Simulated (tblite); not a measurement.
# doublet C2H8Al: GFN2-xTB

What is the solvation energy at fixed shape (GBSA, water) of doublet C2H8Al at GFN2-xTB? 

Program for the calculation: tblite 0.8.0.

4 further runs of the same task are left out: 1 that didn't finish, 3 set aside as unsound or not needed.

## 1. Starting point

The species is C2H8Al (11 atoms), meant as a doublet with charge 0. As SMILES of the parent species, `C[CH2][AlH3-]`. Geometry: a GFN2-xTB relaxation, a rough one for these elements and not checked as a minimum. That shape belongs to the parent species and isn't relaxed for this state.

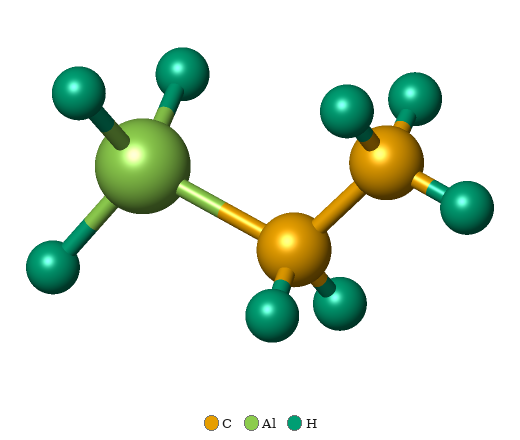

The structure, seen from a chosen angle (carbon amber, aluminium green, hydrogen teal).

## 2. Energy and one-electron properties at GFN2-xTB

Input file calc.py:

```python
# GFN2-xTB solvation energies
import json
import numpy as np
from tblite.interface import Calculator

symbols = ["C", "C", "Al", "H", "H", "H", "H", "H", "H", "H", "H"]
numbers = np.array([6, 6, 13, 1, 1, 1, 1, 1, 1, 1, 1])
positions = np.array([  # bohr
    [-2.015469, 1.833091, -0.530087],
    [-0.931030, -0.846919, -0.671439],
    [2.588774, -1.196650, 0.970601],
    [-3.892704, 2.005340, -1.404350],
    [-0.752073, 3.157449, -1.475933],
    [-2.174470, 2.428922, 1.436060],
    [-2.331034, -2.132518, 0.197382],
    [-0.918974, -1.409490, -2.683581],
    [2.378712, -0.407198, 3.922996],
    [4.537478, 0.671835, -0.474718],
    [3.510809, -4.103862, 0.713088],
])

def energy(solvent=None):
    calc = Calculator("GFN2-xTB", numbers, positions, charge=0, uhf=1)
    calc.set("verbosity", 0)
    calc.set("guess", 1)  # eeq
    if solvent:
        calc.add("alpb-solvation", solvent)
    return calc.singlepoint()

wfn = energy()
solvents = ["hexane", "toluene", "aniline", "furane"]
runs = [energy(s) for s in solvents]
print(f"gas phase: E = {wfn.get('energy'):.8f} Eh, dipole {np.linalg.norm(wfn.get('dipole')) * 2.541746:.3f} D")
print("solvent          dG(solv)/eV   dipole/D")
for s, x in zip(solvents, runs):
    print(f"{s:<14} {(x.get('energy') - wfn.get('energy')) * 27.211386:12.4f} {np.linalg.norm(x.get('dipole')) * 2.541746:12.3f}")
out = {k: np.asarray(wfn.get(k)).tolist() for k in ("energy", "gradient", "charges", "dipole", "orbital-energies", "orbital-occupations")}
out.update(symbols=symbols, positions=(positions * 0.529177210903).tolist(), state_energies=[float(x.get("energy")) for x in runs], state_dipoles=[float(np.linalg.norm(x.get("dipole"))) for x in runs])
json.dump(out, open("results.json", "w"))
```

On the command line:

```bash
$ python calc.py
```

Standard output:

```text
gas phase: E = -9.35264405 Eh, dipole 3.338 D
solvent          dG(solv)/eV   dipole/D
hexane              -0.1899        4.381
toluene             -0.2229        4.565
aniline             -0.2870        5.392
furane              -0.2313        4.618
```

Run time: 0.14 s. Hardware: 1 thread of Arm Neoverse V2, shared host.

Atomic charges (e):

```csv
atom,Mulliken
C1,-0.101
C2,-0.097
Al3,+0.335
H4,+0.064
H5,+0.059
H6,+0.059
H7,+0.063
H8,+0.063
H9,-0.148
H10,-0.148
H11,-0.150
```

## 3. The charge distribution at GFN2-xTB (GBSA water)

Input file molecule.sdf:

```

     RDKit          3D

 11 10  0  0  0  0  0  0  0  0999 V2000
   -1.0665    0.9700   -0.2805 C   0  0  0  0  0  0  0  0  0  0  0  0
   -0.4927   -0.4482   -0.3553 C   0  0  0  0  0  0  0  0  0  0  0  0
    1.3699   -0.6332    0.5136 Al  0  0  0  0  0  4  0  0  0  0  0  0
   -2.0599    1.0612   -0.7432 H   0  0  0  0  0  0  0  0  0  0  0  0
   -0.3980    1.6708   -0.7810 H   0  0  0  0  0  0  0  0  0  0  0  0
   -1.1507    1.2853    0.7599 H   0  0  0  0  0  0  0  0  0  0  0  0
   -1.2335   -1.1285    0.1044 H   0  0  0  0  0  0  0  0  0  0  0  0
   -0.4863   -0.7459   -1.4201 H   0  0  0  0  0  0  0  0  0  0  0  0
    1.2588   -0.2155    2.0760 H   0  0  0  0  0  0  0  0  0  0  0  0
    2.4011    0.3555   -0.2512 H   0  0  0  0  0  0  0  0  0  0  0  0
    1.8578   -2.1717    0.3774 H   0  0  0  0  0  0  0  0  0  0  0  0
  2  1  1  0
  3  2  1  0
  4  1  1  0
  5  1  1  0
  6  1  1  0
  7  2  1  0
  8  2  1  0
  9  3  1  0
 10  3  1  0
 11  3  1  0
M  CHG  1   3  -1
M  END
$$$$
```

Input file script.py:

```python
"""GFN2-xTB single point with population analysis"""
import json
import numpy as np
from tblite.interface import Calculator
from rdkit import Chem

mol = Chem.MolFromMolFile("molecule.sdf", removeHs=False, sanitize=False)
symbols = [a.GetSymbol() for a in mol.GetAtoms()]
numbers = np.array([a.GetAtomicNum() for a in mol.GetAtoms()])
positions = mol.GetConformer().GetPositions() / 0.5291772

xtb = Calculator("GFN2-xTB", numbers, positions, charge=0, uhf=1)
xtb.add("gbsa-solvation", "water")
xtb.add("bond-orders")
xtb.add("molecular-multipoles")
result = xtb.singlepoint()

thr = 0.3
print(f"Total energy: {result.get('energy') * 627.5095:.8f} kcal/mol")
eps = np.atleast_2d(result.get("orbital-energies")) * 27.211386
occ = np.atleast_2d(result.get("orbital-occupations"))
filled = occ.sum(axis=0) if eps.shape[0] == 1 else occ[0]
homo = np.nonzero(filled > 0.5)[0].max()
print("  MO   occupation   energy/eV")
for i in range(max(0, homo - 4), min(eps.shape[1], homo + 5)):
    print(f"{i + 1:4d} {filled[i]:10.4f} {eps[0, i]:12.4f}")
mu = result.get("dipole") * 2.541746
print(f"Dipole moment: {np.linalg.norm(mu):.4f} D, components " + " ".join(f"{c:.4f}" for c in mu))
q = result.get("charges")
print("atom     charge    atomic energy/Eh")
for i, (s, e) in enumerate(zip(symbols, result.get("energies"))):
    print(f"{s:<2}{i + 1:<3} {q[i]:9.4f} {e:14.6f}")
bo = result.get("bond-orders")
bo = bo[..., 0] if bo.ndim == 3 else bo
print("Bond orders above {}:".format(thr))
for i in range(len(symbols)):
    for k in range(i):
        if bo[i, k] > thr:
            print(f"  {symbols[k]}{k + 1}-{symbols[i]}{i + 1}  {bo[i, k]:.3f}")
print("traceless quadrupole (xx xy yy xz yz zz, e bohr^2):", np.round(result.get("quadrupole"), 4))
out = {k: np.asarray(result.get(k)).tolist() for k in ("energy", "gradient", "charges", "dipole", "orbital-energies", "orbital-occupations", "bond-orders", "energies", "quadrupole")}
out.update(symbols=symbols, positions=(positions * 0.529177210903).tolist())
json.dump(out, open("results.json", "w"))
```

On the command line:

```bash
$ python script.py
```

Standard output:

```text
------------------------------------------------------------
  cycle        total energy    energy error   density error
------------------------------------------------------------
      1     -9.304837672408  -9.4146111E+00   2.9137402E-01
      2     -9.351925230836  -4.7087558E-02   1.0723971E-01
      3     -9.363008403939  -1.1083173E-02   5.7067256E-02
      4     -9.363213446526  -2.0504259E-04   1.7662637E-02
      5     -9.363549761435  -3.3631491E-04   7.3645892E-03
      6     -9.363756892351  -2.0713092E-04   5.9544246E-03
      7     -9.363834485797  -7.7593446E-05   2.5163960E-03
      8     -9.363841356025  -6.8702279E-06   1.4911177E-03
      9     -9.363840453589   9.0243565E-07   4.6468460E-04
     10     -9.363841781127  -1.3275375E-06   2.7569115E-04
     11     -9.363842249513  -4.6838684E-07   3.2621135E-05
     12     -9.363842252843  -3.3300172E-09   7.7062215E-06
------------------------------------------------------------

 total:                                   0.003 sec
Total energy: -5875.89997016 kcal/mol
  MO   occupation   energy/eV
   6     2.0000     -13.1653
   7     2.0000     -12.5610
   8     1.9945     -11.4171
   9     1.9931     -11.4111
  10     1.0124     -11.1695
  11     0.0000      -4.4943
  12     0.0000      -4.4300
  13     0.0000      -4.4072
  14     0.0000      -2.9063
Dipole moment: 7.5683 D, components -6.7412 1.9597 -2.8275
atom     charge    atomic energy/Eh
C 1     -0.1304      -2.190901
C 2     -0.0738      -2.101137
Al3      0.3948      -1.116160
H 4      0.1504      -0.444400
H 5      0.0969      -0.470285
H 6      0.0969      -0.470289
H 7      0.1279      -0.453027
H 8      0.1280      -0.452988
H 9     -0.2550      -0.551432
H 10    -0.2544      -0.551250
H 11    -0.2814      -0.561973
Bond orders above 0.3:
  C1-Al3  0.959
  C2-H5  0.810
  C2-H6  0.813
traceless quadrupole (xx xy yy xz yz zz, e bohr^2): [-1.4499  5.6504  0.5285 -1.6546  2.5352  0.9213]
```

Wall time 0.18 s (1 thread of Arm Neoverse V2, shared host).

Atomic charges (e):

| atom | Mulliken |
| --- | --- |
| C1 | -0.130 |
| C2 | -0.074 |
| Al3 | +0.395 |
| H4 | +0.150 |
| H5 | +0.097 |
| H6 | +0.097 |
| H7 | +0.128 |
| H8 | +0.128 |
| H9 | -0.255 |
| H10 | -0.254 |
| H11 | -0.281 |

## 4. Results

Level: GFN2-xTB.

```
                                          quantity        value
                           gas phase: total energy  -9.35264 Eh
                          gas phase: dipole moment       3.34 D
  gas phase: HOMO energy (as the program lists it)    -10.77 eV
  gas phase: LUMO energy (as the program lists it)     -4.30 eV
               gas phase: largest force on an atom   1.909 eV/Å
                         GBSA, water: total energy  -9.36384 Eh
                        GBSA, water: dipole moment       7.57 D
GBSA, water: HOMO energy (as the program lists it)    -11.17 eV
GBSA, water: LUMO energy (as the program lists it)     -4.49 eV
             GBSA, water: largest force on an atom   2.840 eV/Å
  energy change from gas to solvent at fixed shape    -0.305 eV
```

The solvent model (GBSA, water) lowers the energy by 0.30 eV (−29.4 kJ/mol) at the same shape. Mulliken charges (GBSA, water) run from -0.28 on H11 to +0.39 on Al3.
